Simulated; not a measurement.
**Molecular dynamics, with input and output: MgNH₆ClO₂ (part 1 of 4)**

The run: molecular dynamics of MgNH₆ClO₂. Method and program: RKS PBE-D4/def2-mTZVP.

It belongs to a series of runs on one base structure; here: dynamics from the highest image of the converged band. Figures and captions count atoms from 1; the log counts them from 0 in places.

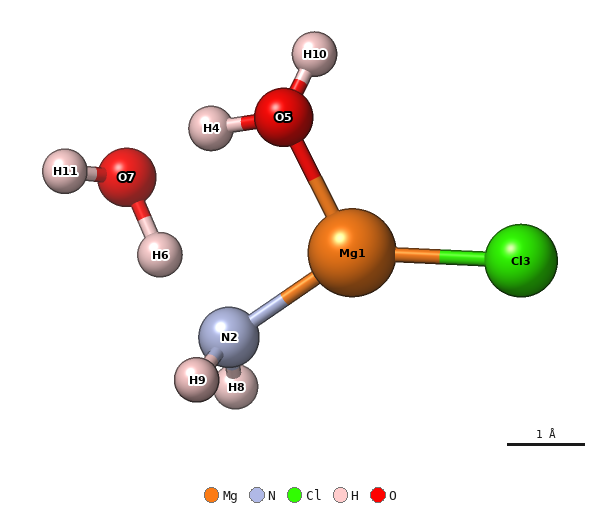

The input geometry (ball-and-stick view, seen at a tilt; atoms are numbered from 1 in the order of the input). Sticks mark near contacts.

### Results in brief

| quantity | value |
| --- | --- |
| outcome | finished |
| mean temperature over the second half | 52 K |
| trajectory | 200 steps, 100 fs |
| ensemble | nve |
| temperature in the input | 100.0 K |
| time step | 0.5 fs |
| potential energy (last step) | −23640.7371 eV |
| mean-field energy (last step) | −23640.5585 eV |
| largest force (length of the vector) (last step) | 1.259 eV/Å |
| hardware | 4 threads of Arm Neoverse N1, 16 GiB of memory available, shared host |
| wall time | 7.2 min (CPU time 27 min) |
| peak memory | 0.18 GiB |

### Remarks

So short a trajectory is not equilibrated.

### Input
```yaml
crystal:
  periodic: [false, false, false]
  atoms:
    - { symbol: Mg, position_ang: [-1.477858, -0.188728, -0.041386] }
    - { symbol: "N", position_ang: [0.112458, -1.402857, -0.30517] }
    - { symbol: Cl, position_ang: [-3.694404, -0.191009, 0.281218] }
    - { symbol: H, position_ang: [0.545364, 1.267528, 0.222049] }
    - { symbol: O, position_ang: [-0.488602, 1.541393, 0.058098] }
    - { symbol: H, position_ang: [1.167983, -0.452381, 0.043216] }
    - { symbol: O, position_ang: [1.726425, 0.471412, 0.370649] }
    - { symbol: H, position_ang: [0.182251, -2.223405, 0.305802] }
    - { symbol: H, position_ang: [0.282691, -1.769618, -1.247541] }
    - { symbol: H, position_ang: [-0.734788, 2.280573, 0.63988] }
    - { symbol: H, position_ang: [2.378483, 0.666889, -0.326916] }
basis:
  gaussian: { orbitals: def2-mTZVP }
hamiltonian:
  xc: pbe
  dispersion: d4
md:
  timestep: 0.5
  n_steps: 200
  ensemble: nve
  temperature: 100.0
  initial_velocities: maxwell_boltzmann
  seed: 11370
```

Launched with:
```bash
dft run input.yaml --threads 4 --pin off --max-ram 5120MiB --backend cpu --events-out ev --progress --plain --runs-dir out
```

### Log
```
Engine: dft, aarch64-unknown-linux-gnu
Functional definition: PBE
  parameter kappa = 0.804
  parameter beta = 0.06672455060314922
  exchange = pbe_x(kappa = kappa, mu = beta*pi^2/3)
  correlation = pbe_c(beta = beta)
1120 factors; their error is unknown
mean field evaluation 1: about -23621.6010 eV, gradient 1.0e2 eV
mean field evaluation 2: about -23542.0149 eV, gradient 2.0e2 eV
mean field evaluation 4: about -23639.7586 eV, gradient 2.2e1 eV
mean field evaluation 8: about -23640.6311 eV, gradient 3.2e-1 eV
mean field evaluation 16: about -23640.5844 eV, gradient 3.3e-4 eV
mean field -23640.58439454 eV, -868.7754523356 hartree, gradient 4.5e-5 eV, S^2 0.000000; 0 other end points of the search recorded, 0 dependent functions left out
the calculation of the forces begins
reference -23640.58444315 eV, -868.7754541220 hartree; 29, 29 occupied and 92, 92 virtual orbitals, 1120 factors
md step     0: t =     0.00 fs  T =   100.0 K  F+E_penalty+E_count = -23640.76142430 eV  E_kin = 0.116334 eV  conserved = -23640.64509030 eV  (29 SCF iters)
these checks for a lower state are left out or cut short: starts, cluster_reference, orbital_swaps, neighbouring_geometries, increment
1120 factors; their error is unknown
mean field -23640.57971833 eV, -868.7752804883 hartree, gradient 1.7e-5 eV, S^2 0.000000; 0 other end points of the search recorded, 0 dependent functions left out
the calculation of the forces begins
reference -23640.57976698 eV, -868.7752822761 hartree; 29, 29 occupied and 92, 92 virtual orbitals, 1120 factors
md step     1: t =     0.50 fs  T =    96.1 K  F+E_penalty+E_count = -23640.75682216 eV  E_kin = 0.111811 eV  conserved = -23640.64501068 eV  (31 SCF iters, 11 dispersion substeps)
[... from here on the SCF iterations and repeated set-up lines of each step are left out, up to the last step ...]
md step     2: t =     1.00 fs  T =    86.1 K  F+E_penalty+E_count = -23640.74488223 eV  E_kin = 0.100158 eV  conserved = -23640.64472442 eV  (31 SCF iters, 11 dispersion substeps)
md step     3: t =     1.50 fs  T =    73.8 K  F+E_penalty+E_count = -23640.73016295 eV  E_kin = 0.085805 eV  conserved = -23640.64435834 eV  (31 SCF iters, 11 dispersion substeps)
md step     4: t =     2.00 fs  T =    63.9 K  F+E_penalty+E_count = -23640.71838158 eV  E_kin = 0.074282 eV  conserved = -23640.64409969 eV  (31 SCF iters, 11 dispersion substeps)
md step     5: t =     2.50 fs  T =    59.7 K  F+E_penalty+E_count = -23640.71355758 eV  E_kin = 0.069473 eV  conserved = -23640.64408411 eV  (31 SCF iters, 11 dispersion substeps)
md step     6: t =     3.00 fs  T =    61.6 K  F+E_penalty+E_count = -23640.71596241 eV  E_kin = 0.071657 eV  conserved = -23640.64430558 eV  (31 SCF iters, 11 dispersion substeps)
md step     7: t =     3.50 fs  T =    66.7 K  F+E_penalty+E_count = -23640.72220587 eV  E_kin = 0.077582 eV  conserved = -23640.64462415 eV  (31 SCF iters, 11 dispersion substeps)
md step     8: t =     4.00 fs  T =    70.9 K  F+E_penalty+E_count = -23640.72733896 eV  E_kin = 0.082474 eV  conserved = -23640.64486507 eV  (31 SCF iters, 11 dispersion substeps)
md step     9: t =     4.50 fs  T =    71.0 K  F+E_penalty+E_count = -23640.72752962 eV  E_kin = 0.082609 eV  conserved = -23640.64492023 eV  (31 SCF iters, 11 dispersion substeps)
md step    10: t =     5.00 fs  T =    66.2 K  F+E_penalty+E_count = -23640.72177639 eV  E_kin = 0.076990 eV  conserved = -23640.64478657 eV  (31 SCF iters, 11 dispersion substeps)
md step    11: t =     5.50 fs  T =    58.0 K  F+E_penalty+E_count = -23640.71202615 eV  E_kin = 0.067484 eV  conserved = -23640.64454208 eV  (31 SCF iters, 11 dispersion substeps)
md step    12: t =     6.00 fs  T =    49.6 K  F+E_penalty+E_count = -23640.70200668 eV  E_kin = 0.057710 eV  conserved = -23640.64429680 eV  (31 SCF iters, 11 dispersion substeps)
md step    13: t =     6.50 fs  T =    44.2 K  F+E_penalty+E_count = -23640.69551206 eV  E_kin = 0.051364 eV  conserved = -23640.64414834 eV  (31 SCF iters, 11 dispersion substeps)
md step    14: t =     7.00 fs  T =    43.6 K  F+E_penalty+E_count = -23640.69485370 eV  E_kin = 0.050702 eV  conserved = -23640.64415187 eV  (31 SCF iters, 11 dispersion substeps)
md step    15: t =     7.50 fs  T =    47.9 K  F+E_penalty+E_count = -23640.69997401 eV  E_kin = 0.055668 eV  conserved = -23640.64430630 eV  (31 SCF iters, 11 dispersion substeps)
md step    16: t =     8.00 fs  T =    54.9 K  F+E_penalty+E_count = -23640.70845720 eV  E_kin = 0.063901 eV  conserved = -23640.64455626 eV  (30 SCF iters, 11 dispersion substeps)
md step    17: t =     8.50 fs  T =    61.5 K  F+E_penalty+E_count = -23640.71640983 eV  E_kin = 0.071601 eV  conserved = -23640.64480847 eV  (31 SCF iters, 11 dispersion substeps)
md step    18: t =     9.00 fs  T =    64.5 K  F+E_penalty+E_count = -23640.71994291 eV  E_kin = 0.074983 eV  conserved = -23640.64495977 eV  (30 SCF iters, 11 dispersion substeps)
md step    19: t =     9.50 fs  T =    61.8 K  F+E_penalty+E_count = -23640.71678480 eV  E_kin = 0.071848 eV  conserved = -23640.64493692 eV  (31 SCF iters, 11 dispersion substeps)
md step    20: t =    10.00 fs  T =    53.9 K  F+E_penalty+E_count = -23640.70739476 eV  E_kin = 0.062658 eV  conserved = -23640.64473681 eV  (31 SCF iters, 11 dispersion substeps)
md step    21: t =    10.50 fs  T =    43.4 K  F+E_penalty+E_count = -23640.69496632 eV  E_kin = 0.050523 eV  conserved = -23640.64444350 eV  (31 SCF iters, 11 dispersion substeps)
md step    22: t =    11.00 fs  T =    34.3 K  F+E_penalty+E_count = -23640.68409504 eV  E_kin = 0.039899 eV  conserved = -23640.64419640 eV  (31 SCF iters, 11 dispersion substeps)
md step    23: t =    11.50 fs  T =    29.7 K  F+E_penalty+E_count = -23640.67863021 eV  E_kin = 0.034516 eV  conserved = -23640.64411462 eV  (31 SCF iters, 11 dispersion substeps)
md step    24: t =    12.00 fs  T =    30.6 K  F+E_penalty+E_count = -23640.67985442 eV  E_kin = 0.035627 eV  conserved = -23640.64422770 eV  (32 SCF iters, 11 dispersion substeps)
md step    25: t =    12.50 fs  T =    35.7 K  F+E_penalty+E_count = -23640.68602590 eV  E_kin = 0.041562 eV  conserved = -23640.64446376 eV  (32 SCF iters, 11 dispersion substeps)
md step    26: t =    13.00 fs  T =    41.9 K  F+E_penalty+E_count = -23640.69346839 eV  E_kin = 0.048770 eV  conserved = -23640.64469804 eV  (31 SCF iters, 11 dispersion substeps)
md step    27: t =    13.50 fs  T =    46.1 K  F+E_penalty+E_count = -23640.69848826 eV  E_kin = 0.053666 eV  conserved = -23640.64482196 eV  (31 SCF iters, 11 dispersion substeps)
md step    28: t =    14.00 fs  T =    46.7 K  F+E_penalty+E_count = -23640.69906738 eV  E_kin = 0.054276 eV  conserved = -23640.64479151 eV  (31 SCF iters, 11 dispersion substeps)
md step    29: t =    14.50 fs  T =    43.8 K  F+E_penalty+E_count = -23640.69557646 eV  E_kin = 0.050940 eV  conserved = -23640.64463635 eV  (31 SCF iters, 11 dispersion substeps)
md step    30: t =    15.00 fs  T =    39.5 K  F+E_penalty+E_count = -23640.69034379 eV  E_kin = 0.045908 eV  conserved = -23640.64443605 eV  (32 SCF iters, 11 dispersion substeps)
md step    31: t =    15.50 fs  T =    36.2 K  F+E_penalty+E_count = -23640.68643229 eV  E_kin = 0.042152 eV  conserved = -23640.64428069 eV  (32 SCF iters, 11 dispersion substeps)
md step    32: t =    16.00 fs  T =    36.1 K  F+E_penalty+E_count = -23640.68623594 eV  E_kin = 0.042002 eV  conserved = -23640.64423401 eV  (31 SCF iters, 11 dispersion substeps)
md step    33: t =    16.50 fs  T =    39.7 K  F+E_penalty+E_count = -23640.69047540 eV  E_kin = 0.046163 eV  conserved = -23640.64431208 eV  (32 SCF iters, 11 dispersion substeps)
md step    34: t =    17.00 fs  T =    46.0 K  F+E_penalty+E_count = -23640.69794059 eV  E_kin = 0.053460 eV  conserved = -23640.64448066 eV  (32 SCF iters, 11 dispersion substeps)
md step    35: t =    17.50 fs  T =    52.7 K  F+E_penalty+E_count = -23640.70602800 eV  E_kin = 0.061359 eV  conserved = -23640.64466902 eV  (31 SCF iters, 11 dispersion substeps)
md step    36: t =    18.00 fs  T =    57.6 K  F+E_penalty+E_count = -23640.71185229 eV  E_kin = 0.067056 eV  conserved = -23640.64479588 eV  (31 SCF iters, 11 dispersion substeps)
md step    37: t =    18.50 fs  T =    59.1 K  F+E_penalty+E_count = -23640.71350918 eV  E_kin = 0.068705 eV  conserved = -23640.64480425 eV  (31 SCF iters, 11 dispersion substeps)
md step    38: t =    19.00 fs  T =    56.9 K  F+E_penalty+E_count = -23640.71094321 eV  E_kin = 0.066251 eV  conserved = -23640.64469267 eV  (29 SCF iters, 11 dispersion substeps)
md step    39: t =    19.50 fs  T =    52.8 K  F+E_penalty+E_count = -23640.70594664 eV  E_kin = 0.061424 eV  conserved = -23640.64452217 eV  (31 SCF iters, 11 dispersion substeps)
md step    40: t =    20.00 fs  T =    48.8 K  F+E_penalty+E_count = -23640.70121109 eV  E_kin = 0.056829 eV  conserved = -23640.64438235 eV  (31 SCF iters, 11 dispersion substeps)
md step    41: t =    20.50 fs  T =    47.0 K  F+E_penalty+E_count = -23640.69895489 eV  E_kin = 0.054619 eV  conserved = -23640.64433579 eV  (31 SCF iters, 11 dispersion substeps)
md step    42: t =    21.00 fs  T =    47.8 K  F+E_penalty+E_count = -23640.69995192 eV  E_kin = 0.055565 eV  conserved = -23640.64438663 eV  (31 SCF iters, 11 dispersion substeps)
md step    43: t =    21.50 fs  T =    50.7 K  F+E_penalty+E_count = -23640.70343783 eV  E_kin = 0.058944 eV  conserved = -23640.64449427 eV  (31 SCF iters, 11 dispersion substeps)
md step    44: t =    22.00 fs  T =    54.3 K  F+E_penalty+E_count = -23640.70772066 eV  E_kin = 0.063115 eV  conserved = -23640.64460533 eV  (31 SCF iters, 11 dispersion substeps)
md step    45: t =    22.50 fs  T =    57.0 K  F+E_penalty+E_count = -23640.71102527 eV  E_kin = 0.066351 eV  conserved = -23640.64467427 eV  (31 SCF iters, 11 dispersion substeps)
md step    46: t =    23.00 fs  T =    58.1 K  F+E_penalty+E_count = -23640.71222656 eV  E_kin = 0.067552 eV  conserved = -23640.64467406 eV  (31 SCF iters, 11 dispersion substeps)
md step    47: t =    23.50 fs  T =    57.3 K  F+E_penalty+E_count = -23640.71127787 eV  E_kin = 0.066672 eV  conserved = -23640.64460596 eV  (31 SCF iters, 11 dispersion substeps)
md step    48: t =    24.00 fs  T =    55.6 K  F+E_penalty+E_count = -23640.70918365 eV  E_kin = 0.064681 eV  conserved = -23640.64450303 eV  (31 SCF iters, 11 dispersion substeps)
md step    49: t =    24.50 fs  T =    54.2 K  F+E_penalty+E_count = -23640.70748360 eV  E_kin = 0.063067 eV  conserved = -23640.64441666 eV  (31 SCF iters, 11 dispersion substeps)
md step    50: t =    25.00 fs  T =    54.2 K  F+E_penalty+E_count = -23640.70746456 eV  E_kin = 0.063074 eV  conserved = -23640.64439042 eV  (31 SCF iters, 11 dispersion substeps)
md step    51: t =    25.50 fs  T =    55.9 K  F+E_penalty+E_count = -23640.70949434 eV  E_kin = 0.065056 eV  conserved = -23640.64443831 eV  (31 SCF iters, 11 dispersion substeps)
md step    52: t =    26.00 fs  T =    58.7 K  F+E_penalty+E_count = -23640.71281482 eV  E_kin = 0.068277 eV  conserved = -23640.64453745 eV  (31 SCF iters, 11 dispersion substeps)
md step    53: t =    26.50 fs  T =    61.3 K  F+E_penalty+E_count = -23640.71590232 eV  E_kin = 0.071264 eV  conserved = -23640.64463830 eV  (31 SCF iters, 11 dispersion substeps)
md step    54: t =    27.00 fs  T =    62.4 K  F+E_penalty+E_count = -23640.71723507 eV  E_kin = 0.072547 eV  conserved = -23640.64468787 eV  (31 SCF iters, 11 dispersion substeps)
md step    55: t =    27.50 fs  T =    61.4 K  F+E_penalty+E_count = -23640.71609898 eV  E_kin = 0.071439 eV  conserved = -23640.64465971 eV  (31 SCF iters, 11 dispersion substeps)
md step    56: t =    28.00 fs  T =    58.8 K  F+E_penalty+E_count = -23640.71297184 eV  E_kin = 0.068396 eV  conserved = -23640.64457548 eV  (31 SCF iters, 11 dispersion substeps)
md step    57: t =    28.50 fs  T =    55.6 K  F+E_penalty+E_count = -23640.70917453 eV  E_kin = 0.064677 eV  conserved = -23640.64449713 eV  (30 SCF iters, 11 dispersion substeps)
md step    58: t =    29.00 fs  T =    52.8 K  F+E_penalty+E_count = -23640.70593731 eV  E_kin = 0.061456 eV  conserved = -23640.64448148 eV  (31 SCF iters, 11 dispersion substeps)
md step    59: t =    29.50 fs  T =    50.7 K  F+E_penalty+E_count = -23640.70355817 eV  E_kin = 0.059027 eV  conserved = -23640.64453071 eV  (31 SCF iters, 11 dispersion substeps)
md step    60: t =    30.00 fs  T =    48.8 K  F+E_penalty+E_count = -23640.70136200 eV  E_kin = 0.056772 eV  conserved = -23640.64459030 eV  (31 SCF iters, 11 dispersion substeps)
md step    61: t =    30.50 fs  T =    46.3 K  F+E_penalty+E_count = -23640.69848656 eV  E_kin = 0.053886 eV  conserved = -23640.64460083 eV  (31 SCF iters, 11 dispersion substeps)
md step    62: t =    31.00 fs  T =    43.2 K  F+E_penalty+E_count = -23640.69475589 eV  E_kin = 0.050206 eV  conserved = -23640.64455031 eV  (31 SCF iters, 11 dispersion substeps)
md step    63: t =    31.50 fs  T =    39.9 K  F+E_penalty+E_count = -23640.69088578 eV  E_kin = 0.046410 eV  conserved = -23640.64447531 eV  (31 SCF iters, 11 dispersion substeps)
md step    64: t =    32.00 fs  T =    37.4 K  F+E_penalty+E_count = -23640.68797520 eV  E_kin = 0.043554 eV  conserved = -23640.64442103 eV  (31 SCF iters, 11 dispersion substeps)
md step    65: t =    32.50 fs  T =    36.5 K  F+E_penalty+E_count = -23640.68683842 eV  E_kin = 0.042430 eV  conserved = -23640.64440814 eV  (31 SCF iters, 11 dispersion substeps)
md step    66: t =    33.00 fs  T =    37.2 K  F+E_penalty+E_count = -23640.68767034 eV  E_kin = 0.043239 eV  conserved = -23640.64443140 eV  (31 SCF iters, 11 dispersion substeps)
md step    67: t =    33.50 fs  T =    39.2 K  F+E_penalty+E_count = -23640.69008879 eV  E_kin = 0.045611 eV  conserved = -23640.64447828 eV  (31 SCF iters, 11 dispersion substeps)
md step    68: t =    34.00 fs  T =    41.9 K  F+E_penalty+E_count = -23640.69331600 eV  E_kin = 0.048777 eV  conserved = -23640.64453936 eV  (31 SCF iters, 11 dispersion substeps)
md step    69: t =    34.50 fs  T =    44.5 K  F+E_penalty+E_count = -23640.69634177 eV  E_kin = 0.051736 eV  conserved = -23640.64460566 eV  (31 SCF iters, 11 dispersion substeps)
md step    70: t =    35.00 fs  T =    45.9 K  F+E_penalty+E_count = -23640.69809880 eV  E_kin = 0.053439 eV  conserved = -23640.64465992 eV  (31 SCF iters, 11 dispersion substeps)
md step    71: t =    35.50 fs  T =    45.6 K  F+E_penalty+E_count = -23640.69775608 eV  E_kin = 0.053080 eV  conserved = -23640.64467559 eV  (31 SCF iters, 11 dispersion substeps)
md step    72: t =    36.00 fs  T =    43.4 K  F+E_penalty+E_count = -23640.69513429 eV  E_kin = 0.050506 eV  conserved = -23640.64462781 eV  (31 SCF iters, 11 dispersion substeps)
md step    73: t =    36.50 fs  T =    40.0 K  F+E_penalty+E_count = -23640.69105876 eV  E_kin = 0.046542 eV  conserved = -23640.64451689 eV  (31 SCF iters, 11 dispersion substeps)
md step    74: t =    37.00 fs  T =    36.9 K  F+E_penalty+E_count = -23640.68730599 eV  E_kin = 0.042919 eV  conserved = -23640.64438732 eV  (31 SCF iters, 11 dispersion substeps)
md step    75: t =    37.50 fs  T =    35.7 K  F+E_penalty+E_count = -23640.68588714 eV  E_kin = 0.041570 eV  conserved = -23640.64431709 eV  (31 SCF iters, 11 dispersion substeps)
md step    76: t =    38.00 fs  T =    37.4 K  F+E_penalty+E_count = -23640.68786914 eV  E_kin = 0.043503 eV  conserved = -23640.64436625 eV  (31 SCF iters, 11 dispersion substeps)
md step    77: t =    38.50 fs  T =    41.2 K  F+E_penalty+E_count = -23640.69250368 eV  E_kin = 0.047984 eV  conserved = -23640.64452004 eV  (29 SCF iters, 11 dispersion substeps)
md step    78: t =    39.00 fs  T =    45.4 K  F+E_penalty+E_count = -23640.69747769 eV  E_kin = 0.052793 eV  conserved = -23640.64468497 eV  (31 SCF iters, 11 dispersion substeps)
md step    79: t =    39.50 fs  T =    47.8 K  F+E_penalty+E_count = -23640.70031701 eV  E_kin = 0.055564 eV  conserved = -23640.64475311 eV  (31 SCF iters, 11 dispersion substeps)
md step    80: t =    40.00 fs  T =    47.5 K  F+E_penalty+E_count = -23640.69999512 eV  E_kin = 0.055314 eV  conserved = -23640.64468148 eV  (31 SCF iters, 11 dispersion substeps)
md step    81: t =    40.50 fs  T =    45.6 K  F+E_penalty+E_count = -23640.69758400 eV  E_kin = 0.053065 eV  conserved = -23640.64451914 eV  (31 SCF iters, 11 dispersion substeps)
md step    82: t =    41.00 fs  T =    44.0 K  F+E_penalty+E_count = -23640.69553407 eV  E_kin = 0.051167 eV  conserved = -23640.64436666 eV  (31 SCF iters, 11 dispersion substeps)
md step    83: t =    41.50 fs  T =    44.6 K  F+E_penalty+E_count = -23640.69616426 eV  E_kin = 0.051857 eV  conserved = -23640.64430772 eV  (31 SCF iters, 11 dispersion substeps)
md step    84: t =    42.00 fs  T =    48.1 K  F+E_penalty+E_count = -23640.70037448 eV  E_kin = 0.056009 eV  conserved = -23640.64436534 eV  (31 SCF iters, 11 dispersion substeps)
md step    85: t =    42.50 fs  T =    53.9 K  F+E_penalty+E_count = -23640.70725620 eV  E_kin = 0.062752 eV  conserved = -23640.64450433 eV  (31 SCF iters, 11 dispersion substeps)
md step    86: t =    43.00 fs  T =    60.1 K  F+E_penalty+E_count = -23640.71460237 eV  E_kin = 0.069940 eV  conserved = -23640.64466284 eV  (31 SCF iters, 11 dispersion substeps)
md step    87: t =    43.50 fs  T =    64.5 K  F+E_penalty+E_count = -23640.71986498 eV  E_kin = 0.075082 eV  conserved = -23640.64478313 eV  (31 SCF iters, 11 dispersion substeps)
md step    88: t =    44.00 fs  T =    65.6 K  F+E_penalty+E_count = -23640.72108877 eV  E_kin = 0.076263 eV  conserved = -23640.64482568 eV  (31 SCF iters, 11 dispersion substeps)
md step    89: t =    44.50 fs  T =    62.6 K  F+E_penalty+E_count = -23640.71757428 eV  E_kin = 0.072804 eV  conserved = -23640.64477046 eV  (30 SCF iters, 11 dispersion substeps)
md step    90: t =    45.00 fs  T =    56.4 K  F+E_penalty+E_count = -23640.71020563 eV  E_kin = 0.065585 eV  conserved = -23640.64462097 eV  (30 SCF iters, 11 dispersion substeps)
md step    91: t =    45.50 fs  T =    49.0 K  F+E_penalty+E_count = -23640.70137262 eV  E_kin = 0.056959 eV  conserved = -23640.64441404 eV  (31 SCF iters, 11 dispersion substeps)
md step    92: t =    46.00 fs  T =    43.1 K  F+E_penalty+E_count = -23640.69434464 eV  E_kin = 0.050119 eV  conserved = -23640.64422591 eV  (31 SCF iters, 11 dispersion substeps)
md step    93: t =    46.50 fs  T =    41.2 K  F+E_penalty+E_count = -23640.69205051 eV  E_kin = 0.047900 eV  conserved = -23640.64415071 eV  (31 SCF iters, 11 dispersion substeps)
md step    94: t =    47.00 fs  T =    44.2 K  F+E_penalty+E_count = -23640.69563458 eV  E_kin = 0.051389 eV  conserved = -23640.64424606 eV  (31 SCF iters, 11 dispersion substeps)
md step    95: t =    47.50 fs  T =    50.8 K  F+E_penalty+E_count = -23640.70361041 eV  E_kin = 0.059128 eV  conserved = -23640.64448214 eV  (31 SCF iters, 11 dispersion substeps)
```
